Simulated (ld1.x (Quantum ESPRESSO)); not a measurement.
# Pseudopotential generation for Ga: PAW, LDA (PZ)

Do these settings give a usable potential? It is generated, then checked for transferability, scattering, ghosts and hardness.

The numbers are computed with ld1.x (Quantum ESPRESSO) 7.5 (LDA (PZ), scalar-relativistic, spin-unpolarised reference atom).

### 1 Settings

Typed settings, in words:

| Item | Value |
| --- | --- |
| element | gallium (Ga, Z = 31) |
| type | PAW |
| frozen core | [Ne] |
| valence charge | 21 |
| reference configuration | 3s2 3p6 3d10 4s2 4p1 |
| partial waves | 3s (bound): rcut 0.85, rcutus 0.95 bohr; 4s (bound): rcut 0.85, rcutus 0.95 bohr; 3p (bound): rcut 0.95, rcutus 1.10 bohr; 4p (bound): rcut 0.95, rcutus 1.10 bohr; 3d (bound): rcut 0.75, rcutus 0.90 bohr; 3d channel at -0.65 Ry: rcut 0.75, rcutus 0.90 bohr |
| local potential | all-electron potential smoothed inside 0.70 bohr (lloc = -1) |
| core correction | Bessel-smoothed model core inside 0.60 bohr |
| augmentation charge | PSQ, radius 0.80 bohr |

An earlier all-electron run gives the scale for the radii.

All-electron outer shells of the reference configuration (LDA (PZ), scalar-relativistic, ld1.x):

```
shell  level (eV)  outermost node (bohr)  outermost maximum (bohr)
   2s    -1260.06                   0.07                      0.18
   2p    -1098.21                      –                      0.15
   3s     -147.43                   0.27                      0.56
   3p      -98.65                   0.24                      0.56
   3d      -19.40                      –                      0.53
   4s       -9.17                   0.81                      1.87
   4p       -2.74                   0.87                      2.53
```

### 2 The generation run

Ga.in reads:

```
 &input
   title='Ga', zed=31., rel=1, dft='PZ', iswitch=3,
   config='[Ar] 3d10 4s2 4p1',
   nld=3, rlderiv=1.20, eminld=-13.0, emaxld=5.0, deld=0.04
 /
 &inputp
   pseudotype=3, lpaw=.true., tm=.true., lloc=-1, rcloc=0.70,
   nlcc=.true., new_core_ps=.true., rcore=0.60,
   which_augfun='PSQ', rmatch_augfun=0.80,
   file_pseudopw='Ga.UPF', file_wfcaegen='ae.wfc', file_wfcncgen='nc.wfc', file_beta='beta', file_chi='chi', file_wfcusgen='us.wfc'
 /
6
3S  1  0   2.00   0.00  0.85  0.95  0.0
4S  2  0   2.00   0.00  0.85  0.95  0.0
3P  2  1   6.00   0.00  0.95  1.10  0.0
4P  3  1   1.00   0.00  0.95  1.10  0.0
3D  3  2  10.00   0.00  0.75  0.90  0.0
3D  3  2   0.00  -0.65  0.75  0.90  0.0
 &test
   configts(1)='3s2 3p6 3d10 4s2 4p1'
 /
```

On the command line:

```bash
$ ld1.x < Ga.in > Ga.out
```

Output in Ga.out (without the banner and most projector matrices):

```text
     Program LD1 v.7.5
     --------------------------- All-electron run ----------------------------

     Ga
     scalar relativistic calculation

     atomic number is 31.00
     dft =PZ   lsd =0 sic =0 latt =0  beta=0.20 tr2=1.0E-14
     Exchange-correlation= PZ
                           (   1   1   0   0   0   0   0)
     mesh =1205 r(mesh) = 101.09016 a.u. xmin = -7.00 dx = 0.01250
     1 Ry =  13.60569312 eV, c = 137.03599908

     n l     nl                  e(Ry)          e(Ha)          e(eV)
     1 0     1S 1( 2.00)      -750.4721      -375.2360    -10210.6928
     2 0     2S 1( 2.00)       -92.6130       -46.3065     -1260.0647
     2 1     2P 1( 6.00)       -80.7173       -40.3586     -1098.2145
     3 0     3S 1( 2.00)       -10.8359        -5.4179      -147.4293
     3 1     3P 1( 6.00)        -7.2509        -3.6254       -98.6531
     3 2     3D 1(10.00)        -1.4259        -0.7130       -19.4009
     4 0     4S 1( 2.00)        -0.6743        -0.3372        -9.1745
     4 1     4P 1( 1.00)        -0.2012        -0.1006        -2.7381

     final scf error:  4.2E-15 reached in  29 iterations

     Etot =   -3882.236433 Ry,   -1941.118217 Ha,  -52820.517539 eV

     Ekin =    3946.721748 Ry,    1973.360874 Ha,   53697.884951 eV
     Encl =   -9361.643666 Ry,   -4680.821833 Ha, -127371.650844 eV
     Eh   =    1677.889087 Ry,     838.944544 Ha,   22828.844013 eV
     Exc  =    -145.203603 Ry,     -72.601801 Ha,   -1975.595657 eV

     normalization and overlap integrals

     s(1S/1S) =  1.000000  <r> =   0.0487  <r2> =    0.0032  r(max) =   0.0319
     s(2S/2S) =  1.000000  <r> =   0.2182  <r2> =    0.0562  r(max) =   0.1833
     s(2P/2P) =  1.000000  <r> =   0.1909  <r2> =    0.0447  r(max) =   0.1464
     s(3S/3S) =  1.000000  <r> =   0.6531  <r2> =    0.4929  r(max) =   0.5647
     s(3P/3P) =  1.000000  <r> =   0.6799  <r2> =    0.5459  r(max) =   0.5647
     s(3D/3D) =  1.000000  <r> =   0.8112  <r2> =    0.8646  r(max) =   0.5305
     s(4S/4S) =  1.000000  <r> =   2.3304  <r2> =    6.3255  r(max) =   1.8748
     s(4P/4P) =  1.000000  <r> =   3.3736  <r2> =   13.7367  r(max) =   2.5307

     ------------------------ End of All-electron run ------------------------

     --------------------- Generating PAW atomic setup --------------------

      Generating local potential from pseudized AE potential:
      Matching radius rcloc =   0.7000

      Local pseudo, rcloc= 0.698 Estimated cut-off energy=    50.50 Ry

      Computing core charge for nlcc:

       r > 0.60 : true rho core
      Core charge pseudized with two Bessel functions
      Integrated core pseudo-charge :   0.76
      Wfc-us  3S rcutus= 0.943  Estimated cut-off energy=    58.85 Ry
      Wfc-us  4S rcutus= 0.943  Estimated cut-off energy=   113.59 Ry
      Wfc-us  3P rcutus= 1.095  Estimated cut-off energy=    69.98 Ry
      Wfc-us  4P rcutus= 1.095  Estimated cut-off energy=   130.17 Ry
      Wfc-us  3D rcutus= 0.897  Estimated cut-off energy=   142.65 Ry
      Wfc-us  3D rcutus= 0.897  Estimated cut-off energy=   146.39 Ry

     Required augmentation: PSQ   radius:    0.800000

     Q pseudized with Bessel functions
     Expected ecutrho=    1951.9038 due to l1=  0   l2=  2

     Estimated PAW energy = -612.445935 Ryd

     The PAW screened D coefficients
    26.93721     8.59609     0.00000     0.00000     0.00000     0.00000
     8.59609     2.68814     0.00000     0.00000     0.00000     0.00000
     0.00000     0.00000    -0.15886     1.42735     0.00000     0.00000
     0.00000     0.00000     1.42735     0.43541     0.00000     0.00000
     0.00000     0.00000     0.00000     0.00000    -2.33684    -1.42132
     0.00000     0.00000     0.00000     0.00000    -1.42132    -0.86122

     The PAW descreened D coefficients (US)
     5.09884     5.37193     0.00000     0.00000     0.00000     0.00000
     5.37193    -0.66900     0.00000     0.00000     0.00000     0.00000
     0.00000     0.00000     7.92993     0.57634     0.00000     0.00000
     0.00000     0.00000     0.57634    -0.72350     0.00000     0.00000
     0.00000     0.00000     0.00000     0.00000    15.68747     7.96733
     0.00000     0.00000     0.00000     0.00000     7.96733     5.08720

     ------------------- End of pseudopotential generation -------------------

     [... the all-electron block is printed once more ...]


     Computing logarithmic derivative in   1.20296
     Computing logarithmic derivative in   1.20296
     Computing the partial wave expansion
     R is outside the sphere for l=    0 j= 0.00
     R is outside the sphere for l=    0 j= 0.00
     R is outside the sphere for l=    1 j= 0.00
     R is outside the sphere for l=    1 j= 0.00
     R is outside the sphere for l=    2 j= 0.00
     R is outside the sphere for l=    2 j= 0.00

     ---------------------- Testing the pseudopotential ----------------------

     Ga
     scalar relativistic calculation

     atomic number is 31.00   valence charge is 21.00
     dft = SLA  PZ   NOGX NOGC   lsd =0 sic =0 latt =0  beta=0.20 tr2=1.0E-14
     mesh =1205 r(mesh) = 101.09016 xmin = -7.00 dx = 0.01250

     n l     nl             e AE (Ry)        e PS (Ry)    De AE-PS (Ry)
     1 0     3S   1( 2.00)      -10.83585      -10.83568       -0.00017
     2 1     3P   1( 6.00)       -7.25087       -7.25072       -0.00015
     3 2     3D   1(10.00)       -1.42594       -1.42570       -0.00024
     2 0     4S   1( 2.00)       -0.67431       -0.67429       -0.00002
     3 1     4P   1( 1.00)       -0.20125       -0.20124       -0.00001

     eps = 6.6E-15  iter = 13

     Etot =   -3882.236433 Ry,   -1941.118217 Ha,  -52820.517539 eV
     Etotps =  -612.446357 Ry,    -306.223178 Ha,   -8332.757188 eV

     Ekin =     573.201175 Ry,     286.600587 Ha,    7798.799282 eV
     Encl =   -1492.016720 Ry,    -746.008360 Ha,  -20299.921622 eV
     Ehrt =     451.573812 Ry,     225.786906 Ha,    6143.974708 eV
     Ecxc =    -145.204624 Ry,     -72.602312 Ha,   -1975.609555 eV
     (Ecc =      -1.488271 Ry,      -0.744135 Ha,     -20.248958 eV)

     ---------------------- End of pseudopotential test ----------------------
```

Wall time 1.9 s (1 thread, shared host). This counts the later configuration tests of the new file too.

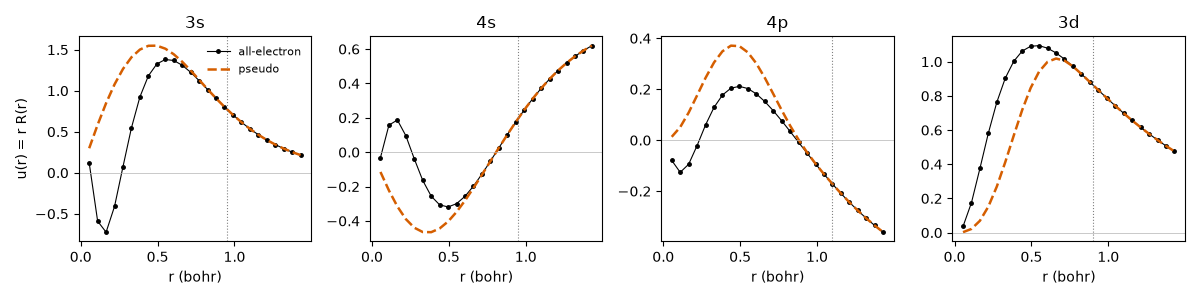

All-electron and pseudo partial waves (3s, 4s, 4p, 3d), with the matching radii dotted. The curves join 26 sampled radii, too few to resolve the innermost nodes.

### 3 Testing the new file in other configurations

Ga.test.in reads:

```
 &input
   title='Ga', zed=31., rel=1, dft='PZ', iswitch=2,
   config='[Ar] 3d10 4s2 4p1'
 /
 &test
   file_pseudo='Ga.UPF', nconf=10,
   configts(1)='3s2 3p6 3d10 4s2 4p1',
   configts(2)='3s2 3p6 3d10 4s2 4p0',
   configts(3)='3s2 3p6 3d10 4s1 4p0',
   configts(4)='3s2 3p6 3d10 4s0 4p0',
   configts(5)='3s1 3p6 3d10 4s2 4p1',
   configts(6)='3s2 3p5 3d10 4s2 4p1',
   configts(7)='3s2 3p6 3d9 4s2 4p1',
   configts(8)='3s2 3p6 3d10 4s0 4p3',
   configts(9)='3s2 3p6 3d10 4s2 4p1', lsdts(9)=1,
   configts(10)='3s2 3p6 3d10 4s1 4p0', lsdts(10)=1
 /
```

On the command line:

```bash
$ ld1.x < Ga.test.in > Ga.test.out
```

Ga.test.out, the pseudopotential blocks:

```text
     ---------------------- Testing the pseudopotential ----------------------

     Ga
     scalar relativistic calculation

     atomic number is 31.00   valence charge is 21.00
     dft =SLA  PZ   NOGX NOGC   lsd =0 sic =0 latt =0  beta=0.20 tr2=1.0E-14
     mesh =1205 r(mesh) = 101.09016 xmin = -7.00 dx = 0.01250

     n l     nl             e AE (Ry)        e PS (Ry)    De AE-PS (Ry)
     1 0     3S   1( 2.00)      -10.83585      -10.83568       -0.00017
     2 1     3P   1( 6.00)       -7.25087       -7.25072       -0.00015
     3 2     3D   1(10.00)       -1.42594       -1.42570       -0.00024
     2 0     4S   1( 2.00)       -0.67431       -0.67429       -0.00002
     3 1     4P   1( 1.00)       -0.20125       -0.20124       -0.00001

     eps = 6.6E-15  iter = 13

     Etot =   -3882.236433 Ry,   -1941.118217 Ha,  -52820.517539 eV
     Etotps =  -612.446357 Ry,    -306.223178 Ha,   -8332.757188 eV

     Ekin =     573.201175 Ry,     286.600587 Ha,    7798.799282 eV
     Encl =   -1492.016720 Ry,    -746.008360 Ha,  -20299.921622 eV
     Ehrt =     451.573812 Ry,     225.786906 Ha,    6143.974708 eV
     Ecxc =    -145.204624 Ry,     -72.602312 Ha,   -1975.609555 eV
     (Ecc =      -1.488271 Ry,      -0.744135 Ha,     -20.248958 eV)

     ---------------------- End of pseudopotential test ----------------------

     ---------------------- Testing the pseudopotential ----------------------

     Ga
     [...]
     n l     nl             e AE (Ry)        e PS (Ry)    De AE-PS (Ry)
     1 0     3S   1( 2.00)      -11.45110      -11.45095       -0.00014
     2 1     3P   1( 6.00)       -7.86631       -7.86620       -0.00011
     3 2     3D   1(10.00)       -2.03975       -2.03949       -0.00026
     2 0     4S   1( 2.00)       -1.22440       -1.22437       -0.00003
     3 1     4P   1( 0.00)       -0.68392       -0.68391       -0.00001

     eps = 6.8E-15  iter = 13

     Etot =   -3881.803644 Ry,   -1940.901822 Ha,  -52814.629149 eV
     Etotps =  -612.013527 Ry,    -306.006764 Ha,   -8326.868237 eV
     dEtot_ae =       0.432789 Ry
     dEtot_ps =       0.432830 Ry,   Delta E=      -0.000041 Ry

     [...]
     ---------------------- End of pseudopotential test ----------------------

     ---------------------- Testing the pseudopotential ----------------------

     Ga
     [...]
     n l     nl             e AE (Ry)        e PS (Ry)    De AE-PS (Ry)
     1 0     3S   1( 2.00)      -12.34080      -12.34080       -0.00000
     2 1     3P   1( 6.00)       -8.75582       -8.75586        0.00004
     3 2     3D   1(10.00)       -2.92056       -2.92033       -0.00022
     2 0     4S   1( 1.00)       -1.94604       -1.94600       -0.00003
     3 1     4P   1( 0.00)       -1.32582       -1.32584        0.00002

     eps = 4.6E-15  iter = 17

     Etot =   -3880.223214 Ry,   -1940.111607 Ha,  -52793.126303 eV
     Etotps =  -610.432954 Ry,    -305.216477 Ha,   -8305.363450 eV
     dEtot_ae =       2.013219 Ry
     dEtot_ps =       2.013403 Ry,   Delta E=      -0.000184 Ry

     [...]
     ---------------------- End of pseudopotential test ----------------------

     ---------------------- Testing the pseudopotential ----------------------

     Ga
     [...]
     n l     nl             e AE (Ry)        e PS (Ry)    De AE-PS (Ry)
     1 0     3S   1( 2.00)      -13.31769      -13.31788        0.00019
     2 1     3P   1( 6.00)       -9.73206       -9.73232        0.00026
     3 2     3D   1(10.00)       -3.88394       -3.88383       -0.00011
     2 0     4S   1( 0.00)       -2.69787       -2.69783       -0.00004
     3 1     4P   1( 0.00)       -1.99720       -1.99735        0.00015

     eps = 3.7E-15  iter = 15

     Etot =   -3877.900648 Ry,   -1938.950324 Ha,  -52761.526175 eV
     Etotps =  -608.110179 Ry,    -304.055090 Ha,   -8273.760481 eV
     dEtot_ae =       4.335785 Ry
     dEtot_ps =       4.336178 Ry,   Delta E=      -0.000393 Ry

     [...]
     ---------------------- End of pseudopotential test ----------------------

     ---------------------- Testing the pseudopotential ----------------------

     Ga
     [...]
     n l     nl             e AE (Ry)        e PS (Ry)    De AE-PS (Ry)
     1 0     3S   1( 1.00)      -12.29726      -12.29575       -0.00151
     2 1     3P   1( 6.00)       -8.69549       -8.69415       -0.00134
     3 2     3D   1(10.00)       -2.79969       -2.79862       -0.00106
     2 0     4S   1( 2.00)       -1.44729       -1.44708       -0.00021
     3 1     4P   1( 1.00)       -0.83612       -0.83622        0.00010

     eps = 2.3E-15  iter = 17

     Etot =   -3870.695642 Ry,   -1935.347821 Ha,  -52663.497077 eV
     Etotps =  -600.903604 Ry,    -300.451802 Ha,   -8175.710030 eV
     dEtot_ae =      11.540791 Ry
     dEtot_ps =      11.542753 Ry,   Delta E=      -0.001962 Ry

     [...]
     ---------------------- End of pseudopotential test ----------------------

     ---------------------- Testing the pseudopotential ----------------------

     Ga
     [...]
     n l     nl             e AE (Ry)        e PS (Ry)    De AE-PS (Ry)
     1 0     3S   1( 2.00)      -12.27990      -12.27859       -0.00131
     2 1     3P   1( 5.00)       -8.67972       -8.67860       -0.00112
     3 2     3D   1(10.00)       -2.78395       -2.78282       -0.00113
     2 0     4S   1( 2.00)       -1.44670       -1.44653       -0.00018
     3 1     4P   1( 1.00)       -0.83601       -0.83610        0.00009

     eps = 1.5E-15  iter = 21

     Etot =   -3874.296894 Ry,   -1937.148447 Ha,  -52712.494604 eV
     Etotps =  -604.504380 Ry,    -302.252190 Ha,   -8224.701084 eV
     dEtot_ae =       7.939539 Ry
     dEtot_ps =       7.941977 Ry,   Delta E=      -0.002438 Ry

     [...]
     ---------------------- End of pseudopotential test ----------------------

     ---------------------- Testing the pseudopotential ----------------------

     Ga
     [...]
     n l     nl             e AE (Ry)        e PS (Ry)    De AE-PS (Ry)
     1 0     3S   1( 2.00)      -12.21240      -12.21176       -0.00064
     2 1     3P   1( 6.00)       -8.61236       -8.61160       -0.00075
     3 2     3D   1( 9.00)       -2.73430       -2.73562        0.00132
     2 0     4S   1( 2.00)       -1.44035       -1.43996       -0.00039
     3 1     4P   1( 1.00)       -0.83309       -0.83319        0.00010

     eps = 4.4E-15  iter = 17

     Etot =   -3880.180956 Ry,   -1940.090478 Ha,  -52792.551342 eV
     Etotps =  -610.390339 Ry,    -305.195169 Ha,   -8304.783634 eV
     dEtot_ae =       2.055478 Ry
     dEtot_ps =       2.056018 Ry,   Delta E=      -0.000541 Ry

     [...]
     ---------------------- End of pseudopotential test ----------------------

     ---------------------- Testing the pseudopotential ----------------------

     Ga
     [...]
     n l     nl             e AE (Ry)        e PS (Ry)    De AE-PS (Ry)
     1 0     3S   1( 2.00)      -11.10384      -11.10368       -0.00016
     2 1     3P   1( 6.00)       -7.51842       -7.51829       -0.00013
     3 2     3D   1(10.00)       -1.68592       -1.68570       -0.00023
     2 0     4S   1( 0.00)       -0.82530       -0.82524       -0.00007
     3 1     4P   1( 3.00)       -0.30515       -0.30513       -0.00002

     eps = 7.4E-15  iter = 13

     Etot =   -3881.240954 Ry,   -1940.620477 Ha,  -52806.973355 eV
     Etotps =  -611.450846 Ry,    -305.725423 Ha,   -8319.212575 eV
     dEtot_ae =       0.995479 Ry
     dEtot_ps =       0.995511 Ry,   Delta E=      -0.000032 Ry

     [...]
     ---------------------- End of pseudopotential test ----------------------

     ---------------------- Testing the pseudopotential ----------------------

     Ga
     [...]
     n l     nl             e AE (Ry)        e PS (Ry)    De AE-PS (Ry)
     1 0     3S   1( 1.00)      -10.83199      -10.83182       -0.00017
     2 1     3P   1( 3.00)       -7.24722       -7.24707       -0.00015
     3 2     3D   1( 5.00)       -1.42382       -1.42359       -0.00023
     2 0     4S   1( 1.00)       -0.68927       -0.68924       -0.00002
     3 1     4P   1( 1.00)       -0.21672       -0.21671       -0.00001
     1 0     3S   2( 1.00)      -10.83070      -10.83054       -0.00016
     2 1     3P   2( 3.00)       -7.24551       -7.24536       -0.00015
     3 2     3D   2( 5.00)       -1.41908       -1.41884       -0.00024
     2 0     4S   2( 1.00)       -0.65009       -0.65007       -0.00002
     3 1     4P   2( 0.00)       -0.17653       -0.17653       -0.00001

     eps = 4.5E-15  iter = 22

     Etot =   -3882.246271 Ry,   -1941.123136 Ha,  -52820.651397 eV
     Etotps =  -612.456196 Ry,    -306.228098 Ha,   -8332.891052 eV
     dEtot_ae =      -0.009838 Ry
     dEtot_ps =      -0.009839 Ry,   Delta E=       0.000000 Ry

     [...]
     ---------------------- End of pseudopotential test ----------------------

     ---------------------- Testing the pseudopotential ----------------------

     Ga
     [...]
     n l     nl             e AE (Ry)        e PS (Ry)    De AE-PS (Ry)
     1 0     3S   1( 1.00)      -12.33987      -12.33987       -0.00000
     2 1     3P   1( 3.00)       -8.75573       -8.75577        0.00004
     3 2     3D   1( 5.00)       -2.92507       -2.92487       -0.00020
     2 0     4S   1( 1.00)       -1.98413       -1.98409       -0.00004
     3 1     4P   1( 0.00)       -1.36083       -1.36085        0.00001
     1 0     3S   2( 1.00)      -12.33455      -12.33456        0.00001
     2 1     3P   2( 3.00)       -8.74875       -8.74881        0.00006
     3 2     3D   2( 5.00)       -2.90842       -2.90818       -0.00025
     2 0     4S   2( 0.00)       -1.88949       -1.88947       -0.00002
     3 1     4P   2( 0.00)       -1.27086       -1.27089        0.00003

     eps = 2.7E-15  iter = 19

     Etot =   -3880.245818 Ry,   -1940.122909 Ha,  -52793.433843 eV
     Etotps =  -610.455556 Ry,    -305.227778 Ha,   -8305.670965 eV
     dEtot_ae =       1.990615 Ry
     dEtot_ps =       1.990801 Ry,   Delta E=      -0.000186 Ry

     [...]
     ---------------------- End of pseudopotential test ----------------------
```

Excitation and ionisation energies from 3s2 3p6 3d10 4s2 4p1, with the error of the potential. Spin-polarised rows fill open shells by Hund's rule and count from the unpolarised reference.

| valence configuration | charge | ΔE all-electron (eV) | error AE − PS (meV) |
| --- | --- | --- | --- |
| 3s2 3p6 3d10 4s2 4p0 | +1 | 5.888 | -0.6 |
| 3s2 3p6 3d10 4s1 4p0 | +2 | 27.391 | -2.5 |
| 3s2 3p6 3d10 4s0 4p0 | +3 | 58.991 | -5.3 |
| 3s1 3p6 3d10 4s2 4p1 | +1 | 157.020 | -27 |
| 3s2 3p5 3d10 4s2 4p1 | +1 | 108.023 | -33 |
| 3s2 3p6 3d9 4s2 4p1 | +1 | 27.966 | -7.4 |
| 3s2 3p6 3d10 4s0 4p3 | 0 | 13.544 | -0.4 |
| 3s2 3p6 3d10 4s2 4p1 (spin-polarised) | 0 | -0.134 | 0.0 |
| 3s2 3p6 3d10 4s1 4p0 (spin-polarised) | +2 | 27.084 | -2.5 |

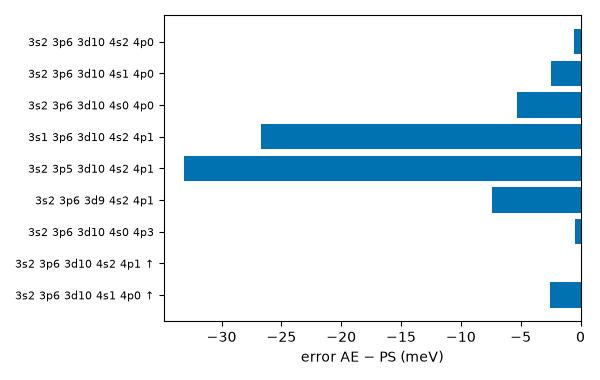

Error of the potential in each test configuration; ↑ marks spin-polarised tests.

### 4 Does it scatter like the atom?

Taken from the files of the generation run. The phase is arctan(r·u′/u) with u = r·R, unwrapped, with energies in Ry. A pole is an energy at which the radial function vanishes at the test radius. The pseudo phase is shifted by a multiple of π to meet the all-electron one at the reference energy. Levels narrower than the energy grid can be missing from the poles. Left out: s, p, where the overlap operator is not positive , so their phases aren't trusted. The last column is the largest difference on the grid between −1 and +1 Ry.

```tsv
channel	radius (bohr)	reference (Ry)	poles AE	poles PS	window around the reference with phases within 0.05 rad (Ry)	largest difference near zero (rad)
d	1.20	-1.43	0.33	0.33	the whole range	0.000
```

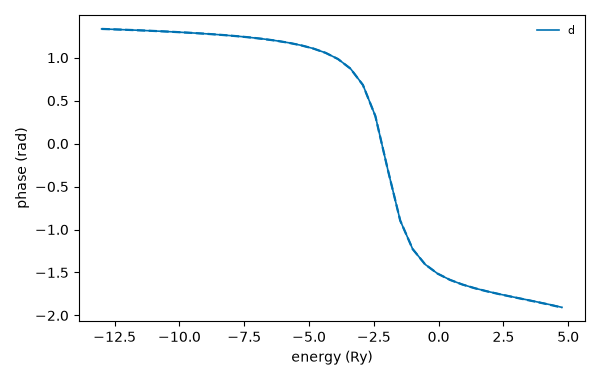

All-electron (solid) and pseudo (dashed) phases against energy.

### 5 Plane-wave convergence, by spherical Bessel functions

A separate test, outside the generator: the pseudo-atom's Hamiltonian at the reference potential is diagonalised in spherical Bessel functions j_l(qr) that vanish at 20 bohr, with q² up to the cutoff.

No cutoffs are read. The overlap operator is not positive in s, p (lowest eigenvalue -0.581), so the test is not defined there. The ghost test is not conclusive.

### 6 Results

| quantity | value |
| --- | --- |
| cutoffs | not determined |
| bound ghosts | not determined |
| largest test error (AE − PS), unpolarised tests | -33 meV, for 3s2 3p5 3d10 4s2 4p1 |
| largest phase difference near zero energy, channels read | 0.000 rad |
| lowest eigenvalue of the overlap (Bessel basis) | -0.581 (s) |
| density cutoff estimated by the generator | 1952 Ry |

What this shows: The overlap operator is not positive definite in s, p, so a plane-wave run would break down once the basis is large enough. By total energies transferability is fair: the largest error is 33 meV on 108.0 eV, for 3s2 3p5 3d10 4s2 4p1. That test lies far up in energy; among those under 40 eV, nearer to bonding, the largest error is 7.4 meV. No cutoffs are read. Ghosts could not be judged. Near zero energy the phases of the channels with partial waves that could be evaluated agree within 0.001 rad.
